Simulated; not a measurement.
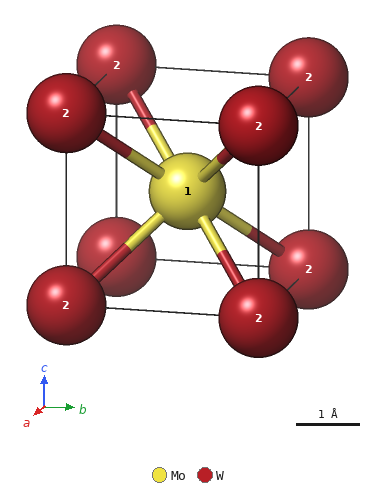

Fig. 1: The structure as given in the input (ball-and-stick view of the cell of the calculation, seen slightly off an axis; atoms are numbered from 1 in the order of the input). An atom can appear more than once, as a periodic image.

Single-point calculation of MoW

System: MoW (Pm-3m, 2 atoms in the cell).
Method: DFT PBE, scalar-relativistic, plane waves, PAW, spin-polarised.

The structure was made by a generator, so it may or may not be a known phase. Figures and captions count atoms from 1; the log counts them from 0 in places.

The program's output
```
Engine: dft, x86_64-unknown-linux-gnu
Pseudopotentials: kind: paw
Pseudopotential: Mo, paw, valence charge 14, recommended cutoff 420 eV (normal), Mo.paw
Pseudopotential: W, paw, valence charge 14, recommended cutoff 420 eV (normal), W.paw
Functional definition: PBE
  parameter kappa = 0.804
  parameter beta = 0.06672455060314922
  exchange = pbe_x(kappa = kappa, mu = beta*pi^2/3)
  correlation = pbe_c(beta = beta)
Crystal: 2 atoms, lattice volume = 31.881 Å³
Basis set: ecut = 420 eV, 619 PW (Γ), exchange–correlation on 48×48×48 points (8 copies of the dense FFT grid, shifted against one another)
Bands: 19, of which v1, the nominal top of the filled ones, is band 14 counted from 1 (13 counted from 0)
Symmetry: 48 space group operations
Space group: Pm-3m (ITA 221), of the structure as read, at distance tolerance 3.2e-5 Å
Magnetic group: BNS 221.92 (UNI 1594), of the structure as read, at distance tolerance 3.2e-5 Å
k-points: 20 of 216
Non-local potential: Mo, projectors of the file, l = 0: 3, l = 1: 2, l = 2: 2, l = 3: 1
Non-local potential: W, projectors of the file, l = 0: 3, l = 1: 2, l = 2: 2, l = 3: 1
PAW form: soft (Blöchl's): semilocal exchange-correlation on the pseudo side does not see the compensation charge
PAW one-centre angular grid: Mo, 590 points (default); XC on 64 Gauss nodes
PAW one-centre angular grid: W, 590 points (default); XC on 64 Gauss nodes
Initial density: superposition of atomic densities (chi_scale 0.1, normalization cell)
Starting moments: Σ|m| = 1 μB on 1 of 2 sites
Initial wavefunctions: pseudopotential atomic-orbital guess
Functional: x = pbe(κ = 0.804, μ = 0.2195149727645171), c = pbe(β = 0.06672455060314922)
SCF iter   1: F=—  HF=-15342.079993 eV  |F-HF|=—  |Δ(HF+E_count)|=         —  Δρ=8.61e-2 (↑8.61e-2 ↓3.98e-2)  dr2=6.35e0  dr2_m=3.33e-1  M=0.078 μB ∫|m|=0.302 μB  β_m=0.30  ethr=3.10e-3  ⟨swp⟩=5.0  Hψ=3059  notcnv=0
preconditioner: auto → none  [metal: Δε(μ)=0.053 eV  Ē_g=6.071 eV  σ=0.100 eV  W_gap=0.29  n_scr=6 (ndim 8)  ℏωp=22.8 eV  f_vac=0.000  D(μ)=0.91/eV (n_scr^D=6)  sad-step TF]
SCF iter   2: F=—  HF=-15341.222818 eV  |F-HF|=—  |Δ(HF+E_count)|=   8.57e-1  Δρ=4.99e-2 (↑4.99e-2 ↓2.68e-2)  dr2=1.36e0  dr2_m=1.62e-1  M=0.076 μB ∫|m|=0.299 μB  β_m=0.30  ethr=3.10e-3  ⟨swp⟩=2.7  Hψ=1492  notcnv=0  defer=31
SCF iter   3: F=—  HF=-15340.914929 eV  |F-HF|=—  |Δ(HF+E_count)|=   3.08e-1  Δρ=2.95e-2 (↑2.95e-2 ↓1.65e-2)  dr2=3.76e-1  dr2_m=8.75e-2  M=0.059 μB ∫|m|=0.266 μB  β_m=0.30  ethr=3.10e-3  ⟨swp⟩=2.2  Hψ=1162  notcnv=0  defer=31
SCF iter   4: F=—  HF=-15340.870897 eV  |F-HF|=—  |Δ(HF+E_count)|=   4.40e-2  Δρ=1.64e-2 (↑1.13e-2 ↓1.64e-2)  dr2=1.88e-2  dr2_m=4.86e-2  M=0.039 μB ∫|m|=0.234 μB  β_m=0.30  ethr=1.34e-3  ⟨swp⟩=2.3  Hψ=1270  notcnv=0  defer=31
SCF iter   5: F=—  HF=-15340.887533 eV  |F-HF|=—  |Δ(HF+E_count)|=   1.66e-2  Δρ=1.29e-2 (↑1.29e-2 ↓7.09e-3)  dr2=2.73e-2  dr2_m=2.81e-2  M=0.029 μB ∫|m|=0.199 μB  β_m=0.30  ethr=6.73e-5  ⟨swp⟩=2.0  Hψ=1370  notcnv=0  defer=30
SCF iter   6: F=—  HF=-15340.888631 eV  |F-HF|=—  |Δ(HF+E_count)|=   1.10e-3  Δρ=7.73e-3 (↑7.24e-3 ↓7.73e-3)  dr2=2.72e-4  dr2_m=1.63e-2  M=0.019 μB ∫|m|=0.171 μB  β_m=0.30  ethr=6.73e-5  ⟨swp⟩=2.1  Hψ=972  notcnv=0  defer=30
SCF iter   7: F=—  HF=-15340.891870 eV  |F-HF|=—  |Δ(HF+E_count)|=   3.24e-3  Δρ=5.75e-3 (↑5.75e-3 ↓5.73e-3)  dr2=1.15e-5  dr2_m=9.63e-3  M=0.013 μB ∫|m|=0.147 μB  β_m=0.30  ethr=9.71e-7  ⟨swp⟩=1.9  Hψ=956  notcnv=0  defer=30
Mixer restart at iter 7: flushing history
spin-set hold released at iteration 7 (site moments contracting): the magnetisation degrees of freedom join the quasi-Newton model from the next iteration; the mixer history was flushed
SCF iter   8: F=—  HF=-15340.893859 eV  |F-HF|=—  |Δ(HF+E_count)|=   1.99e-3  Δρ=4.45e-3 (↑4.45e-3 ↓4.45e-3)  dr2=5.42e-6  dr2_m=5.78e-3  M=0.009 μB ∫|m|=0.126 μB  β_m=0.65  ethr=4.12e-8  ⟨swp⟩=2.3  Hψ=1258  notcnv=0  defer=30
SCF iter   9: F=—  HF=-15340.897420 eV  |F-HF|=—  |Δ(HF+E_count)|=   3.56e-3  Δρ=7.99e-4 (↑6.87e-4 ↓7.99e-4)  dr2=1.07e-5  dr2_m=1.61e-4  M=-0.001 μB ∫|m|=0.041 μB  β_m=0.82  ethr=1.94e-8  ⟨swp⟩=3.6  Hψ=1587  notcnv=0  defer=30
SCF iter  10: F=—  HF=-15340.897802 eV  |F-HF|=—  |Δ(HF+E_count)|=   3.82e-4  Δρ=8.61e-4 (↑8.61e-4 ↓3.85e-4)  dr2=1.02e-3  dr2_m=1.97e-5  M=-0.000 μB ∫|m|=0.015 μB  β_m=0.58  ethr=1.94e-8  ⟨swp⟩=2.6  Hψ=1421  notcnv=0  defer=30  recentre
SCF iter  11: F=—  HF=-15340.897709 eV  |F-HF|=—  |Δ(HF+E_count)|=   9.26e-5  Δρ=4.62e-4 (↑1.42e-4 ↓4.62e-4)  dr2=1.75e-4  dr2_m=1.51e-5  M=-0.000 μB ∫|m|=0.013 μB  β_m=0.49  ethr=1.94e-8  ⟨swp⟩=3.0  Hψ=1510  notcnv=0  defer=30
SCF iter  12: F=—  HF=-15340.897719 eV  |F-HF|=—  |Δ(HF+E_count)|=   9.44e-6  Δρ=1.74e-5 (↑1.74e-5 ↓1.62e-5)  dr2=1.35e-8  dr2_m=7.67e-8  M=-0.000 μB ∫|m|=0.001 μB  β_m=0.58  ethr=1.94e-8  ⟨swp⟩=2.6  Hψ=1352  notcnv=0  defer=30
iter 13 did not close the SCF: its close was put off for a magnetic moment that had not settled (scf_convergence_deferred on its scf_iter line)
SCF iter  13: F=-15340.897720 eV  HF=-15340.897720 eV  |F-HF|=1.86e-8  |Δ(HF+E_count)|=   8.08e-7  Δρ=6.31e-6 (↑6.31e-6 ↓6.26e-6)  dr2=2.79e-9  dr2_m=1.09e-8  M=-0.000 μB ∫|m|=0.000 μB  β_m=0.74  ethr=4.83e-11  ⟨swp⟩=5.9  Hψ=3040  notcnv=0
iter 14 did not close the SCF: its close was put off for a magnetic moment that had not settled (scf_convergence_deferred on its scf_iter line)
SCF iter  14: F=-15340.897720 eV  HF=-15340.897720 eV  |F-HF|=2.55e-10  |Δ(HF+E_count)|=   3.17e-8  Δρ=6.90e-7 (↑6.90e-7 ↓6.60e-7)  dr2=2.87e-11  dr2_m=1.24e-10  M=-0.000 μB ∫|m|=0.000 μB  β_m=0.87  ethr=9.97e-12  ⟨swp⟩=1.6  Hψ=2303  notcnv=0
SCF iter  15: F=-15340.897720 eV  HF=-15340.897720 eV  |F-HF|=3.64e-12  |Δ(HF+E_count)|=  3.77e-10  Δρ=1.11e-7 (↑1.05e-7 ↓1.11e-7)  dr2=2.59e-12  dr2_m=2.88e-12  M=-0.000 μB ∫|m|=0.000 μB  ethr=1.00e-12  ⟨swp⟩=1.0  Hψ=1953  notcnv=0
WARN: the starting moments were not kept: the SCF closed with an absolute magnetisation of 2.3e-6 μB, where they sum to 1 μB in size (1 site). That is at most 0.1 of that sum. Measured as dr2_m measures the in/out step, that magnetisation stands 6.7e-13 eV from none, at or under the dr2_threshold of 1.0e-7 eV: it is no larger than a step whose dr2_m would equal this threshold. The system may hold no moment; this SCF shows only that its start led to no more than that. To try another start: raise the starting moments (crystal.atoms[].spin, magnetization.per_species, magnetization.initial_magnetization, or on a non-collinear deck that types none of these the spinor_matrix: blocks that start its atoms; where the total moment is fixed, keep their sum and leave initial_magnetization as it is; typed ones take the place of any that the run laid by itself, positive ones on a crystal's lanthanoids without a Hubbard term where scf.initial_density.shell_occupations: [] is typed) or, if the notice of its spin-set hold's release reads "site moments contracting" or "site moments show no strong build", lengthen the hold (scf.mixing.spin_hold: { on: { confirm: 4 } }). Each may lead to a state that holds a moment. A second SCF, from the converged charge density, with the starting moments and any scf.initial_density.shell_occupations laid on it anew, would have followed, and was not run: the deck does not ask for one (magnetization.retry_lost_moments is false, the default). To let it run, set magnetization.retry_lost_moments: true and run the deck again, where that key's refused combinations let it; where memory then withholds it, that run's warning says so.
SCF 1 converged in 15 iterations: F = -15340.897720 eV  dr2 = 2.59e-12
  greatest PAW one-centre occupation: 1.000 electrons in one spin orbital (limit 2), on the W atom at site 1 (counted from 0), in its partial waves of l = 0
```

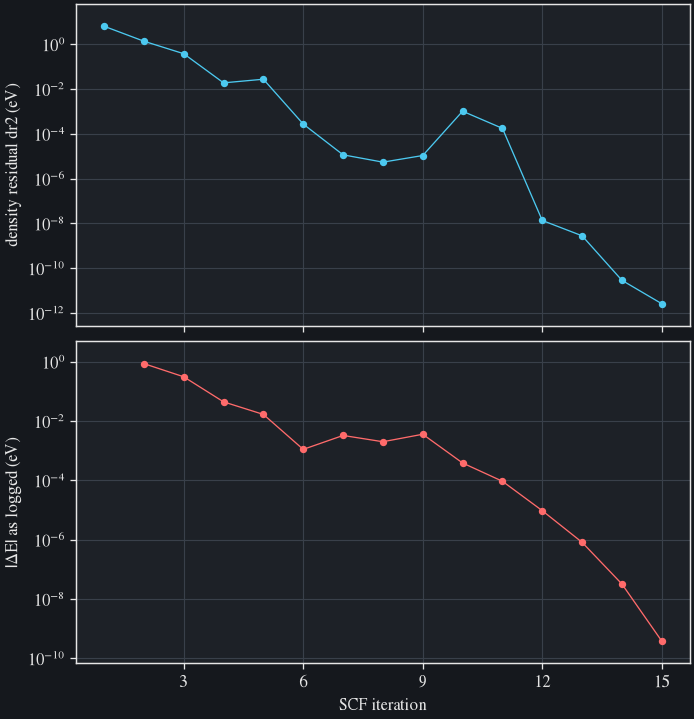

Fig. 2: Convergence of the self-consistent field: density residual dr2 and size of the energy change against the SCF iteration. The residual comes down, with one marked jump up, by a factor of about 100, at step 10.

```
SCF converged after 15 iterations
Magnetization: -0.0000 μB (14.0000 up, 14.0000 down)
Absolute magnetization: 0.0000 μB (∫|ρ↑−ρ↓|, with the PAW one-centre terms)
Spin contamination: 0.0000 ħ² per cell (⟨S²⟩ above its minimum at these occupations)
Per-site moments (μB) at R_I (Å): [(6.111873438746783e-7, 1.1327400675889843), (-5.029558295526013e-7, 1.1327400675889843)]
Free energy (F): -15340.897720 eV
Harris-Foulkes:  -15340.897720 eV  (|F-HF|=3.64e-12)
Internal energy: -15340.894101 eV  (E = F + TS)
E sigma→0 (E₀):  -15340.895910 eV
Entropy (-TS):   -0.003619 eV (-1.810 meV/atom)
Fermi energy:    21.579427 eV
--- Per-component energies (eV) ---
  E_band       = -144.480762
  E_kinetic    = 889.924536
  E_local      = -1400.252637  (includes V_loc(G=0)·N_el)
  E_nonlocal   = 142.895812
  E_hartree    = 479.578167
  E_xc         = -450.294053
  E_vxc        = -467.643006  (∫ρ·V_xc dr)
  E_paw        = -11763.513498  (= ΣΔE_a)
  E_vpaw       = -268.561816  (= ΣTr[D̂ρ^β])
  E_aug_tail   = -0.000021  (compensation charges beyond the density's cutoff)
  E_ewald      = -3239.232406
  E_smearing   = -0.003619  (= −TS)
  E_closure    = 0.000000  (closes the sum)
  Σ components = -15340.897720   (vs F -15340.897720, Δ=0.00e0)
--- Forces (eV/Å), atoms counted from 1 ---
  atom   1  Mo     0.00000000    -0.00000000     0.00000000
  atom   2  W     -0.00000000     0.00000000     0.00000000
  max |Σ_I F_I| component: 3.81e-29 eV/Å
--- Stress (GPa, compression-positive) ---
       -0.026207       0.000000       0.000000
        0.000000      -0.026207       0.000000
        0.000000       0.000000      -0.026207
  P = ⅓ Tr σ = -0.0262 GPa (-0.262 kbar)
--- Band table (eV; the first three rows and the last of 40) ---
  k-point 0 ↑: bands = ["-52.5423", "-39.4262", "-16.7444", "-16.7444", "-16.7444", "-13.3506", "-13.3506", "-13.3506", "13.1241", "16.0231", "16.0231", "20.2777", "20.2777", "20.2777", "23.4760", "23.4760", "26.0526", "26.0526", "26.0526"]
  k-point 1 ↑: bands = ["-52.5400", "-39.4224", "-16.7859", "-16.7277", "-16.7277", "-13.4338", "-13.3637", "-13.3637", "13.7439", "16.3569", "16.5212", "20.2419", "20.2419", "20.5604", "22.6359", "23.7756", "24.4256", "24.4256", "25.5004"]
  k-point 2 ↑: bands = ["-52.5352", "-39.4149", "-16.8674", "-16.6937", "-16.6937", "-13.5975", "-13.3904", "-13.3904", "15.3281", "17.3357", "17.4661", "20.3523", "20.3523", "20.7993", "21.3744", "22.3833", "22.3833", "24.1913", "24.4399"]
  k-point 19 ↓: bands = ["-52.5155", "-39.3711", "-16.8750", "-16.8750", "-16.8750", "-13.6285", "-13.6285", "-13.6285", "18.7290", "18.7290", "18.7290", "18.8829", "18.8829", "18.8829", "23.9598", "23.9598", "24.8119", "24.8119", "28.2524"]
--- Löwdin populations: 2 sites ---
  site symbol       q [e]    m [muB]
     0     Mo     14.0841     0.0000
     1      W     13.7027    -0.0000
  spilling = 0.007614 (of n_electrons = 28.000000)
```

File populations.tsv
```
# site	symbol	l	j	q_up	q_dn
# orbitals = lowdin
# n_electrons = 28.000000
# spilling = 0.007614
0	Mo	0_4S	-	0.977284	0.977284
0	Mo	0_5S	-	0.402156	0.402156
0	Mo	1_4P	-	2.992829	2.992829
0	Mo	2_4D	-	2.669790	2.669789
1	W	0_5S	-	0.975418	0.975418
1	W	0_6S	-	0.432288	0.432288
1	W	1_5P	-	2.993823	2.993823
1	W	2_5D	-	2.449810	2.449811
```

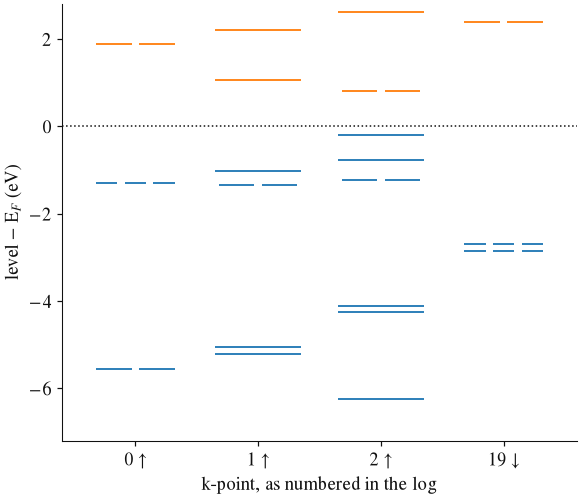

Fig. 3: Kohn–Sham levels near the Fermi level (dotted) at the few k-points that the log prints; levels within 0.02 eV of each other stand side by side. The system is metallic on the full mesh.

The run was set up as follows.

The input
```yaml
crystal:
  lattice:
    - [3.1708498567, 0.0, 0.0]
    - [0.0, 3.1708498567, 0.0]
    - [0.0, 0.0, 3.1708498567]
  atoms:
    - { symbol: Mo, position: [0.5, 0.5, 0.5], spin: 1.0 }
    - { symbol: W, position: [0.0, 0.0, 0.0] }
basis:
  ecutwfc: 420
kpoints:
  mp_grid: { grid: [6, 6, 6] }
hamiltonian:
  xc: pbe
scf:
  occupations: { method: gaussian, width: 0.1 }
  lower_state_search: "off"
output:
  forces: true
  stress: true
  eigenvalues: true
  populations: true
magnetization:
  spin_polarized: true
```

Launch command:
```bash
dft run input.yaml --threads 1 --pin off --max-ram 2560MiB --backend cpu --events-out ev --progress --plain --runs-dir out
```

Results in brief

```json
{"quantity": "outcome", "value": "converged"}
{"quantity": "space group (tolerance 0.01 Å)", "value": "Pm-3m (221)"}
{"quantity": "electrons treated", "value": "28"}
{"quantity": "free energy", "value": "−15340.8977 eV"}
{"quantity": "Fermi energy", "value": "21.579 eV"}
{"quantity": "gap on the k-point mesh", "value": "none (metallic)"}
{"quantity": "net moment of the cell", "value": "0.00 μB"}
{"quantity": "integrated absolute moment", "value": "0.00 μB"}
{"quantity": "pressure", "value": "−0.03 GPa"}
{"quantity": "largest force (length of the vector)", "value": "under 0.001 eV/Å"}
{"quantity": "hardware", "value": "1 thread of Intel Xeon @ 2.50GHz (Skylake/Cascade Lake), 189 GiB of memory available, shared host"}
{"quantity": "wall time", "value": "14 s (CPU time 6.4 s; the host was busy)"}
{"quantity": "peak memory", "value": "0.32 GiB"}
```

Notes

The program warns: some starting moments were not kept. Spin–orbit coupling is left out, which matters for W.
